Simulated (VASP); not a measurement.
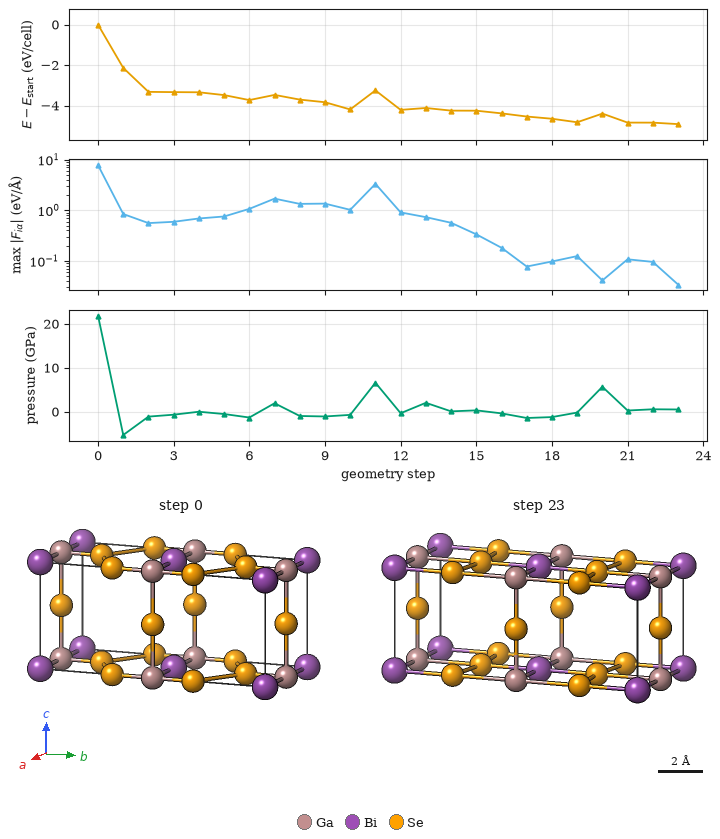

First and last geometry of a relaxation of a crystal of GaBiSe3 (a generated structure, set up in Cmmm), with the history of the run. The picture is a ball-and-stick view of the conventional cell (2 times the calculation's cell), seen slightly off an axis. Lengths and directions refer to the drawn axes.

The run lets cell and atoms move.

Theory: Kohn-Sham DFT of a periodic cell, PBE, VASP PAW PBE potentials, recommended in VASP 6.6.1.

The input:
```
SYSTEM = GaBiSe3
PREC     = Normal         ! precision mode
ENCUT    = 520            ! plane-wave cutoff, eV
EDIFF    = 1E-4           ! SCF threshold, eV
ISMEAR   = 0              ! smearing method
SIGMA    = 0.15           ! smearing width, eV
LREAL    = .False.        ! projectors in reciprocal space
LASPH    = .True.         ! aspherical terms in the spheres
NELM     = 60             ! most SCF steps
ALGO     = Fast           ! electronic algorithm
ISIF     = 3              ! what is computed and relaxed
LWAVE    = .False.        ! write WAVECAR
LCHARG   = .False.        ! write CHGCAR
GGA      = PE             ! functional
IBRION   = 2              ! ionic algorithm
NSW      = 24             ! ionic steps
EDIFFG   = -0.08          ! ionic threshold
```

Launched with:
```bash
cat potpaw_PBE.64/Ga_d/POTCAR potpaw_PBE.64/Bi_d/POTCAR potpaw_PBE.64/Se/POTCAR > POTCAR
mpirun -np 1 vasp_std > vasp.out
```

What do the curves and the structures tell?

Answer. The relaxation stopped without meeting its thresholds, so the last structure isn't shown to be converged. After 23 geometry steps the energy has fallen by 4.913 eV per cell of the calculation. The largest force component goes from 7.8 to 0.034 eV/Å. Pressure: 21.88 GPa at the start and 0.53 GPa at the end. The largest moves relative to the cell, 0.98 Å, are those of Se atoms. Bi and Ga stay in place. The volume changes by +12.8 %, with a 5.030 → 5.461 Å (+8.6 %), b 11.086 → 11.979 Å (+8.1 %), c 4.960 → 4.770 Å (−3.8 %). Some distances before and after: Ga–Se 1.992 → 3.129 Å, Se–Se 3.181 → 3.934 Å, Bi–Se 3.551 → 2.861 Å, Bi–Ga 2.515 → 2.730 Å. New bonds form, among them: Bi–Se (3.55 → 2.86 Å). Among the angles between lasting bonds that change: Se–Se–Se 116.4° → 168.8°. The space group stays Cmmm (No. 65). The volume changes by over a tenth within one run on a fixed set of plane waves, so the end point should be relaxed again from the new cell. It ran on 1 thread of Intel(R) Xeon(R) Platinum 8488C (Sapphire Rapids) (shared host).

The PBE cell relaxation behind this (5 atoms in its input) lasted 4.6 min of wall time on one MPI rank of Intel Xeon Platinum 8488C (Sapphire Rapids). The machine was shared with other jobs, which can slow a run.
